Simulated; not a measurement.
# Barriers and T(E) in SiC/ZrN, part 2 of 6

Wanted: barrier heights, local density of states and T(E) for SiC/ZrN. The semiconductor is SiC zinc blende(111), undoped, with its far face capped by hydrogen, and the metal is ZrN rock salt(111), in direct contact. After relaxation the nearest pair at the metal is N–Si at 1.75 Å, along the normal. The common net has a side of 3.097 Å, which strains the semiconductor by +0.0 % and the metal by -4.8 %, against typed lattice constants near PBE's. The first steps treat the bulk crystals alone.

PBE DFT, plane waves, PAW files (the session's first sound run).

So far. Step 2 (The strained electrode, electrode SiC zinc blende(111)): Little changed from the start: no atom moved by 0.005 Å and no cell edge by 0.1 %.

## Step 3: The strained electrode, electrode ZrN rock salt(111)

System of this step: ZrN. It takes space group R-3m (No. 166, trigonal). The conventional cell has a = 3.097 Å, b = 3.097 Å, c = 8.234 Å, α = 90.00°, β = 90.00°, γ = 120.00°. Nearest to Zr lie 6 N at 2.25 Å. N has 6 Zr at 2.25 Å nearest. Farther neighbours and most contacts between anions are not listed.

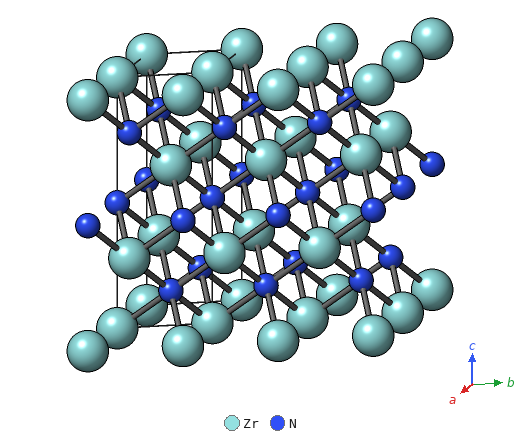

The cell of this step (zirconium light teal, nitrogen blue). Bonds to atoms that aren't drawn are left out. 2×3×1 cells are drawn. Some periodic images of atoms are drawn too.

The electrode is held to the junction's net and relaxed along the normal; its spacing is used for the ideal lead layers.

Input file input.yaml:

```yaml
crystal:
  lattice:
    - [3.097, 0.0, 0.0]
    - [-1.5485, 2.6820806755, 0.0]
    - [0.0, 0.0, 8.2343885018]
  atoms:
    - { symbol: Zr, position: [0.0, 0.0, 0.0] }
    - { symbol: "N", position: [0.3333333333, 0.6666666667, 0.1666666667] }
    - { symbol: Zr, position: [0.6666666667, 0.3333333333, 0.3333333333] }
    - { symbol: "N", position: [0.0, 0.0, 0.5] }
    - { symbol: Zr, position: [0.3333333333, 0.6666666667, 0.6666666667] }
    - { symbol: "N", position: [0.6666666667, 0.3333333333, 0.8333333333] }
kpoints:
  mp_grid: { grid: [12, 12, 4] }
scf:
  occupations: { method: fermi_dirac, width: 0.1 }
  max_iter: 150
hamiltonian:
  xc: pbe
relax:
  f_tol: 0.01
  max_steps: 40
  cell: { fix: [a, b, angles] }
```

The run is started by

```sh
$ dft run input.yaml --threads 4 --pin off --max-ram 12288MiB --backend cpu --events-out ev --progress --plain --runs-dir out
```

Numbers of over 12 decimals in the logs are rounded to 6 here.

The program printed:

```text
[...]
Crystal: 6 atoms, lattice volume = 68.398 Å³
Basis set: ecut = 420 eV, 1359 PW (Γ), exchange–correlation on 48×48×120 points (8 copies of the dense FFT grid, shifted against one another)
Bands: 32, of which v1, the nominal top of the filled ones, is band 26 counted from 1 (25 counted from 0)
Symmetry: 36 space group operations
[...]
k-points: 69 of 576
[...]
SCF iter   1: F=—  HF=-13713.484180 eV  |F-HF|=—  |Δ(HF+E_count)|=         —  Δρ=2.16e-3  dr2=2.90e-3  ethr=1.77e-3  ⟨swp⟩=4.7  Hψ=8610  notcnv=0
[...]
SCF iter   6: F=-13713.482065 eV  HF=-13713.482065 eV  |F-HF|=2.42e-9  |Δ(HF+E_count)|=  7.68e-10  Δρ=3.70e-6  dr2=5.82e-9  ethr=1.96e-10  ⟨swp⟩=4.0  Hψ=6939  notcnv=0
SCF 1 converged in 6 iterations: F = -13713.482065 eV  dr2 = 5.82e-9
[...]
relax step   1: F+E_penalty+E_count = -13713.48206537 eV  Δ(F+E_penalty+E_count) = +0.000e0 eV  max|allowed force component| = 6.288e-27 eV/Å  Δτ_max = 0.0000 Å  P = +17.549 GPa  Ω = 68.398 Å³  fix = [a, b, alpha, beta, gamma]  reactions: a +25.151, b +25.151 GPa  (6 SCF iters, dr2 threshold 1.00e-7 eV, accepted)
Crystal: 6 atoms, lattice volume = 68.960 Å³
[...]
SCF iter   5: F=-13713.481578 eV  HF=-13713.481578 eV  |F-HF|=2.99e-9  |Δ(HF+E_count)|=   3.73e-8  Δρ=5.45e-6  dr2=1.48e-8  ethr=1.18e-9  ⟨swp⟩=4.0  Hψ=6648  notcnv=0
SCF 2 converged in 5 iterations: F = -13713.481578 eV  dr2 = 1.48e-8
relax step   2: F+E_penalty+E_count = -13713.48157816 eV  Δ(F+E_penalty+E_count) = +4.872e-4 eV  max|allowed force component| = 5.148e-27 eV/Å  Δτ_max = 0.0000 Å  P = +14.947 GPa  Ω = 68.960 Å³  energy of the carried Pulay correction = -1.312e-3 eV  fix = [a, b, alpha, beta, gamma]  reactions: a +23.347, b +23.347 GPa  (5 SCF iters, dr2 threshold 6.00e-7 eV, accepted)
Crystal: 6 atoms, lattice volume = 68.712 Å³
[...]
SCF iter   4: F=-13713.483606 eV  HF=-13713.483606 eV  |F-HF|=1.03e-8  |Δ(HF+E_count)|=   2.51e-6  Δρ=1.54e-5  dr2=1.24e-7  ethr=1.18e-9  ⟨swp⟩=2.9  Hψ=8952  notcnv=0
SCF 3 converged in 4 iterations: F = -13713.483606 eV  dr2 = 1.24e-7
relax step   3: F+E_penalty+E_count = -13713.48360563 eV  Δ(F+E_penalty+E_count) = -2.027e-3 eV  max|allowed force component| = 5.671e-26 eV/Å  Δτ_max = 0.0000 Å  P = +16.082 GPa  Ω = 68.712 Å³  energy of the carried Pulay correction = -7.342e-4 eV  fix = [a, b, alpha, beta, gamma]  reactions: a +24.131, b +24.131 GPa  (4 SCF iters, dr2 threshold 6.00e-7 eV, accepted)
[...]
SCF iter   5: F=-13713.484446 eV  HF=-13713.484446 eV  |F-HF|=3.64e-12  |Δ(HF+E_count)|=  1.67e-10  Δρ=1.31e-7  dr2=3.28e-12  ethr=1.00e-12  ⟨swp⟩=3.0  Hψ=9615  notcnv=0
SCF 4 converged in 5 iterations: F = -13713.484446 eV  dr2 = 3.28e-12
relax step   4: F+E_penalty+E_count = -13713.48444597 eV  Δ(F+E_penalty+E_count) = -8.403e-4 eV  max|allowed force component| = 3.296e-29 eV/Å  Δτ_max = 0.0000 Å  P = +16.098 GPa  Ω = 68.712 Å³  fix = [a, b, alpha, beta, gamma]  reactions: a +24.139, b +24.139 GPa  stress off target by 1.54e-2 GPa on what of the cell is left free  SCF on the basis re-selected at this cell (its energy is not comparable with the rows above)  (5 SCF iters)
basis re-selected at this cell: Δ(F+E_penalty+E_count) = -8.403e-4 eV, ΔP = +0.016 GPa vs the last step (what re-selecting the basis moved, of the pressure what is left beyond the Pulay correction that the steps carried, after the strain that the cell walked since its last selection, with what the two solves' SCF thresholds leave and, on support functions, any second-order correction that the steps lacked; it is no m [...]
SCF converged after 5 iterations
Free energy (F): -13713.484446 eV
[...]
Internal energy: -13713.427587 eV  (E = F + TS)
E sigma→0 (E₀):  -13713.456016 eV
Entropy (-TS):   -0.056859 eV (-9.477 meV/atom)
Fermi energy:    18.584421 eV
[...]
--- Stress (GPa, compression-positive) ---
       24.139230       0.000000       0.000000
        0.000000      24.139230      -0.000000
        0.000000      -0.000000       0.015447
  P = ⅓ Tr σ = 16.0980 GPa (160.980 kbar)
--- Relaxed structure (3 steps of the walk, 3 accepted, 1 SCFs on fresh bases) ---
[...]
cell:  # Å, volume = 68.7118 Å³
    - [3.097000, 0, 0]
    - [-1.548500, 2.682081, 0]
    - [0, 0, 8.272144]
  atoms:
    - { symbol: Zr, position: [0, 0, 0] }
    - { symbol: N, position: [0.333333, 0.666667, 0.166667] }
    - { symbol: Zr, position: [0.666667, 0.333333, 0.333333] }
    - { symbol: N, position: [0, 0, 0.5] }
    - { symbol: Zr, position: [0.333333, 0.666667, 0.666667] }
    - { symbol: N, position: [0.666667, 0.333333, 0.833333] }
```

Wall time 8 s (4 threads of Arm Neoverse V1, shared host); peak memory 0.46 GiB.

This run has no spin polarisation although its electron count is odd.

Relaxation path:

| step | energy less that of the first step (eV) | largest force component (eV/Å) | pressure (GPa) | volume (Å³) |
| --- | --- | --- | --- | --- |
| 1 | 0.0000 | 0.0000 | 17.55 | 68.40 |
| 2 | 0.0005 | 0.0000 | 14.95 | 68.96 |
| 3 | -0.0015 | 0.0000 | 16.08 | 68.71 |
| 4* | -0.0024 | 0.0000 | 16.10 | 68.71 |

Relaxation steps marked * repeat the geometry before them on a plane-wave basis chosen anew for their cell, so energy and pressure can jump there.

The run keeps the 36 symmetry operations that it works with, so distortions that break them were not tested.

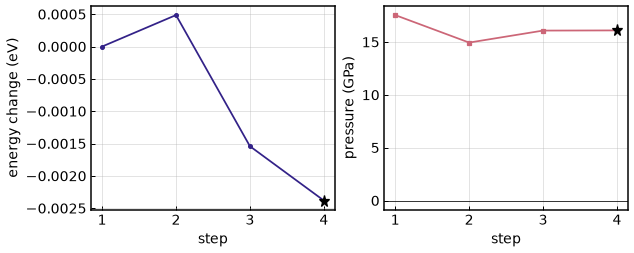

Energy and pressure along the relaxation. Stars mark steps on a basis chosen anew.

| conventional cell, symmetrised | before | after | change |
| --- | --- | --- | --- |
| a (Å) | 3.097 | 3.097 | -0.0 % |
| b (Å) | 3.097 | 3.097 | -0.0 % |
| c (Å) | 8.234 | 8.272 | +0.5 % |
| volume (Å³/atom) | 11.40 | 11.45 | +0.5 % |

The relaxed structure:

```cif
data_structure
_symmetry_space_group_name_H-M 'P 1'
_symmetry_Int_Tables_number 1
_cell_length_a 3.0970
_cell_length_b 3.0970
_cell_length_c 8.2721
_cell_angle_alpha 90.000
_cell_angle_beta 90.000
_cell_angle_gamma 120.000
_cell_volume 68.71
loop_
_atom_site_label
_atom_site_type_symbol
_atom_site_fract_x
_atom_site_fract_y
_atom_site_fract_z
_atom_site_occupancy
Zr1 Zr 0.00000 0.00000 0.00000 1
N2 N 0.33333 0.66667 0.16667 1
Zr3 Zr 0.66667 0.33333 0.33333 1
N4 N 0.00000 0.00000 0.50000 1
Zr5 Zr 0.33333 0.66667 0.66667 1
N6 N 0.66667 0.33333 0.83333 1
```

Numbers from this step:

```
free energy  : -13713.4844 eV
Fermi energy : 18.58 eV
pressure     : 16.10 GPa
```

(Continued in part 3 of 6.)

[Logs are printed without paths, hosts, clocks, repeated set-up lines and the standing remarks that a program may print on its own settings, such as how far it seeks lower states.]

[Hosts, paths, dates, database ids (printed as entryN), source tags and the programs' standing remarks are cut or masked in the printed files.]
